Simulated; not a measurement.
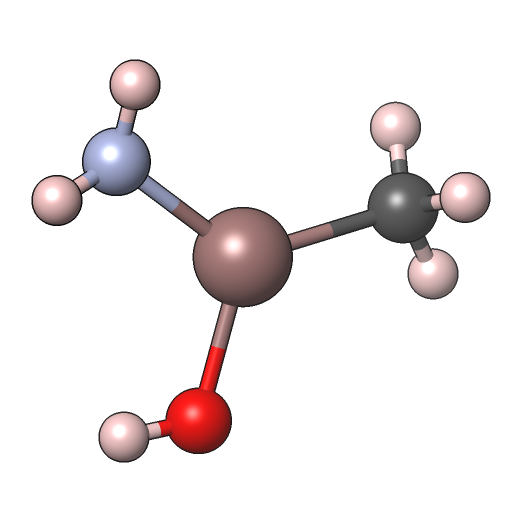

The picture comes from a calculation with the program.

Every bond is drawn as one stick, whatever its order. Colours: indium brown, nitrogen light blue, oxygen red, hydrogen pink, carbon dark grey.

Identify the structure.

Formula CH6InNO. The point group is C1. Coordination, clear cases only: 1 In trigonal planar; 1 O bent; 1 C tetrahedral.

Run time: a run of the PBE0-D4/def2-TZVP calculation behind this (10 atoms in its input) needed 50 s of wall time on 4 threads of Arm Neoverse V1. The host was shared with other jobs. The program was a development build.
